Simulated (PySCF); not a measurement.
# NMR shielding calculation of C6H8ClFO

The run: NMR shielding calculation of C6H8ClFO, SMILES C=C[C@@H](Cl)[C@](C)(F)C=O. Method and program: GIAO PBE0/pcSseg-1 NMR shielding, non-relativistic, gas phase (PySCF 2.14.0).

The geometry comes from this level: GFN2-xTB. Figures and captions count atoms from 1; the log counts them from 0 in places.

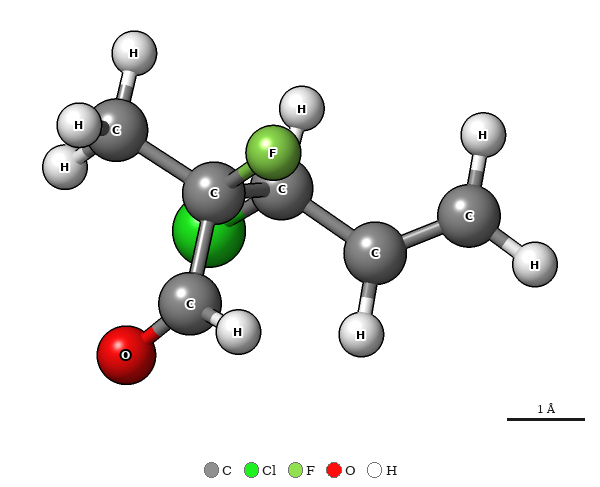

Fig. 1: The structure as given in the input (ball-and-stick view, seen at a tilt). Bond lengths as drawn: C–C 1.32 to 1.55 Å, C–Cl 1.79 Å, C–F 1.39 Å, C–H 1.08 to 1.11 Å and C–O 1.19 Å.

Results in brief:

```csv
quantity,value
outcome,converged
total energy,−868.011354 hartree
HOMO,−7.70 eV
LUMO,−1.31 eV
dipole moment,2.37 D
"isotropic shielding, C",−23.5 to 163.3 ppm
"isotropic shielding, Cl",778.8 ppm
"isotropic shielding, F",353.0 ppm
"isotropic shielding, O",−399.1 ppm
"isotropic shielding, H",21.3 to 30.5 ppm
hardware,"1 CPU thread, shared host"
wall time,79 s
peak memory,0.97 GiB
```

Input:
```
{"job": {"xc": "PBE0", "basis": "pcSseg-1", "kind": "nmr", "pop": false}, "charge": 0, "multiplicity": 1}
C      2.773048    -0.024933     0.013270
C      1.606239    -0.495368    -0.385554
C      0.435869     0.375334    -0.704528
Cl    -0.065632     0.077921    -2.397033
C     -0.761520     0.113470     0.238954
C     -1.977803     0.964652    -0.099029
F     -0.314588     0.453632     1.512588
C     -1.112572    -1.366493     0.265825
O     -1.741972    -1.931409    -0.576871
H      3.597897    -0.678065     0.236936
H      2.945344     1.030667     0.141475
H      1.441653    -1.556371    -0.515755
H      0.704962     1.433116    -0.630086
H     -1.691974     2.008872    -0.197218
H     -2.712775     0.871320     0.697359
H     -2.413072     0.613503    -1.029812
H     -0.720103    -1.877819     1.164345
```

The first line tells a small driver script what to run in PySCF; the rest is the geometry in Å.

Run as:
```bash
OMP_NUM_THREADS=1 python <driver script> task.json out
```

What the program printed:
```
coarse grid: 15272 points
cycle   1  E = -867.7689078830  dE =  1.239e+00  |g| = 9.301e-01  |ddm| = 3.690e+00
cycle   2  E = -867.2596995412  dE =  5.092e-01  |g| = 1.883e+00  |ddm| = 2.341e+00
cycle   3  E = -867.9318798421  dE = -6.722e-01  |g| = 1.918e-01  |ddm| = 1.796e+00
cycle   4  E = -867.9384533611  dE = -6.574e-03  |g| = 8.517e-02  |ddm| = 2.006e-01
cycle   5  E = -867.9395843365  dE = -1.131e-03  |g| = 2.355e-02  |ddm| = 7.114e-02
cycle   6  E = -867.9396866849  dE = -1.023e-04  |g| = 5.709e-03  |ddm| = 2.169e-02
cycle   7  E = -867.9396925636  dE = -5.879e-06  |g| = 1.669e-03  |ddm| = 5.283e-03
final grid: 144784 points
cycle   8  E = -868.0113141930  dE = -3.628e-05  |g| = 1.390e-02  |ddm| = 3.491e-02
cycle   9  E = -868.0112196896  dE =  9.450e-05  |g| = 2.624e-02  |ddm| = 2.941e-02
cycle  10  E = -868.0113518898  dE = -1.322e-04  |g| = 2.798e-03  |ddm| = 2.019e-02
cycle  11  E = -868.0113535096  dE = -1.620e-06  |g| = 4.926e-04  |ddm| = 2.230e-03
cycle  12  E = -868.0113535445  dE = -3.490e-08  |g| = 1.838e-04  |ddm| = 5.355e-04
cycle  13  E = -868.0113535498  dE = -5.321e-09  |g| = 4.314e-05  |ddm| = 1.455e-04
cycle  14  E = -868.0113535502  dE = -3.524e-10  |g| = 1.503e-05  |ddm| = 5.350e-05
```

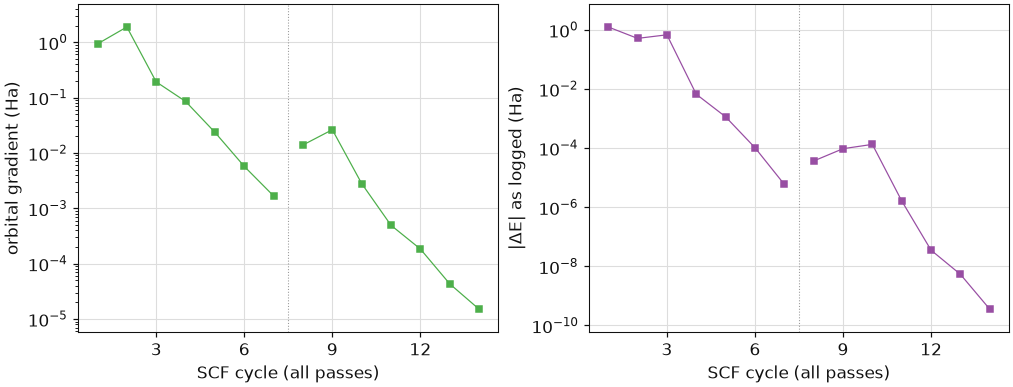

Fig. 2: Convergence of the self-consistent field: orbital gradient and size of the energy change against the SCF cycle. The dotted line marks the change from a coarse to the final integration grid. The first 7 cycles use a coarse grid, the final grid takes over at cycle 8, and the field converges after 14 cycles in all.

```
converged SCF energy = -868.0113535502

GIAO shielding tensors (ppm)
atom      isotropic    diamagn.    paramagn.     s11        s22        s33       span
  0 C       58.666     252.904    -194.238    -55.861     71.225    160.634    216.495
  1 C       43.374     256.158    -212.784    -75.243     56.129    149.234    224.477
  2 C      113.299     247.160    -133.861     98.065    117.861    123.970     25.905
  3 Cl     778.847    1148.151    -369.304    567.571    721.121   1047.850    480.279
  4 C       85.000     246.855    -161.855     58.569     79.170    117.262     58.693
  5 C      163.288     246.548     -83.260    147.933    158.202    183.728     35.795
  6 F      353.001     477.676    -124.676    323.786    352.190    383.026     59.240
  7 C      -23.465     250.234    -273.699   -106.674    -44.423     80.703    187.377
  8 O     -399.143     397.437    -796.580  -1109.558   -457.806    369.936   1479.494
  9 H       26.051      28.430      -2.379     22.934     25.116     30.102      7.168
 10 H       25.912      30.977      -5.065     21.734     25.395     30.607      8.873
 11 H       25.811      31.110      -5.300     23.098     24.709     29.625      6.527
 12 H       27.577      32.795      -5.218     24.817     26.411     31.504      6.687
 13 H       30.462      29.742       0.720     26.944     28.608     35.835      8.891
 14 H       30.315      28.499       1.816     26.321     27.711     36.913     10.593
 15 H       29.412      29.552      -0.141     24.588     29.573     34.074      9.487
 16 H       21.350      29.138      -7.788     17.840     21.147     25.063      7.223
```

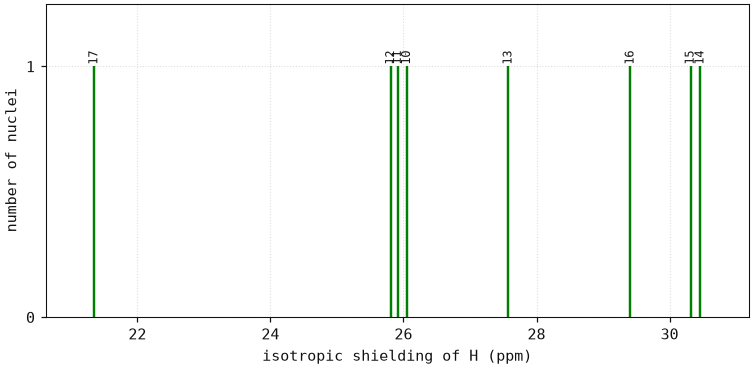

Fig. 3: Isotropic shieldings of the hydrogen nuclei in this fixed geometry, labelled by atom number; shielding grows to the right, so chemical shift grows to the left. The least shielded is H17 (21.3 ppm), the most shielded H14 (30.5 ppm).

Hardware used: one thread of Intel Xeon at 2.5 GHz. The machine was shared with other jobs.
